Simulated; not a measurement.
## Computed against measured: atomisation enthalpy at 298 K

10 molecules, all hydrocarbons; the atomisation enthalpy at 298 K in kJ/mol, computed less measured. Shapes, held fixed at every level: PBE0-D4/def2-TZVP. Flexible molecules stand in one conformer, not always the lowest. Thermal terms are harmonic and unscaled (PBE0-D4/def2-TZVP); the spin-orbit lowering of the free atoms is taken from their spectra. Programs: an electronic-structure code. Measured values: Active Thermochemical Tables, CRC Handbook of Chemistry and Physics.

Levels: A = HF/def2-SVP; B = B3LYP-D4/def2-TZVPP; C = wB97X-V/def2-TZVPP; D = B2PLYP/def2-TZVPP.

| molecule | from tabulated heats | A | B | C | D |
| --- | --- | --- | --- | --- | --- |
| CH3 (methyl radical) | 1224 | -265 | +11 | -5 | -5 |
| C3H3 (SMILES [CH]1C=C1) | 2318 | -628 | +11 | +7 | -13 |
| C3H3 (propargyl radical) | 2453 | -612 | +17 | -12 | -11 |
| C3H6 (propene) | 3438 | -826 | +6 | -9 | -29 |
| C5H8 (SMILES C=C=CCC) | 5188 | -1286 | +11 | -11 | -44 |
| C5H8 (methylenecyclobutane) | 5207 | -1288 | -2 | 0 | -54 |
| C4H10 (isobutane) | 5183 | -1216 | -1 | -5 | -54 |
| C4H10 (butane) | 5173 | -1209 | +2 | -2 | -51 |
| C6H10 (SMILES CC1CC=CC1) | 6467 | -1564 | -1 | +5 | -64 |
| C6H10 (3-methylcyclopentene) | 6474 | -1573 | -9 | -3 | -72 |

Problem. Sum up the errors.

Solution. 
| level | kind | mean error | mean absolute error | worst case |
| --- | --- | --- | --- | --- |
| HF/def2-SVP | Hartree–Fock | -1046.7 | 1046.7 | C6H10 (3-methylcyclopentene) |
| B3LYP-D4/def2-TZVPP | global hybrid | +4.5 | 7.1 | C3H3 (propargyl radical) |
| wB97X-V/def2-TZVPP | range-separated hybrid | -3.5 | 5.9 | C3H3 (propargyl radical) |
| B2PLYP/def2-TZVPP | double hybrid | -39.7 | 39.7 | C6H10 (3-methylcyclopentene) |

On this set wB97X-V/def2-TZVPP has the smallest mean absolute error and HF/def2-SVP the largest. HF/def2-SVP is too low in 10 of 10; wB97X-V/def2-TZVPP is too low in 7 of 10; B2PLYP/def2-TZVPP is too low in 10 of 10. The tabulated value of C6H10 (SMILES CC1CC=CC1) is in doubt (older tables, estimates, or at odds with other calculations) and kept here. Over the 9 molecules whose values aren't doubted the mean absolute errors are A 989.2; B 7.8; C 6.0; D 37.0. The smallest two are near a tie. For HF/def2-SVP and B2PLYP/def2-TZVPP the error grows with the size of the molecule. Hartree–Fock lacks correlation and underbinds. Spin contamination: C3H3 (propargyl radical) (⟨S²⟩ up to 0.96). Open shells run unrestricted. The set is small.

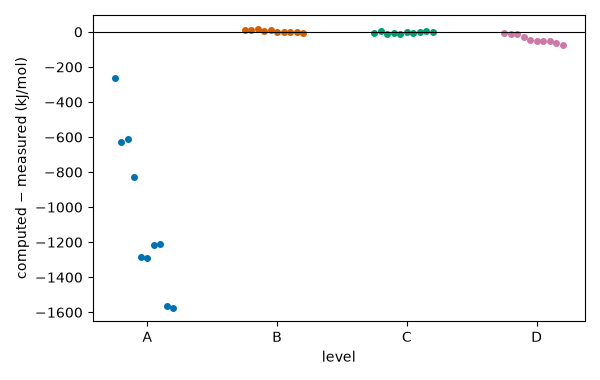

Errors of each level, one point a molecule.

Cost: 50 timed runs behind this (inputs of 4 to 16 atoms) took 0.4 s to 3.1 min of wall time each (median 3.2 s), on 2 to 4 threads of various AMD EPYC, Arm Neoverse and Intel Xeon processors (where recorded), plus one NVIDIA H100 GPU for 10 of the runs. Among them: B3LYP-D4/def2-TZVPP single point (10 runs), 0.45 to 5.5 s each on 2 to 4 threads, plus one NVIDIA H100 GPU for 2 of the runs; wB97X-V/def2-TZVPP single point (10 runs), 1.1 to 8 s each on 2 to 4 threads, plus one NVIDIA H100 GPU for 2 of the runs; PBE0-D4/def2-TZVP vibrational analysis (10 runs), 3.1 s to 3.1 min each on 2 to 4 threads, plus one NVIDIA H100 GPU for 2 of the runs. This isn't a like-for-like benchmark. Some hosts and some GPUs were shared, so the times are rough. The program was a development build.
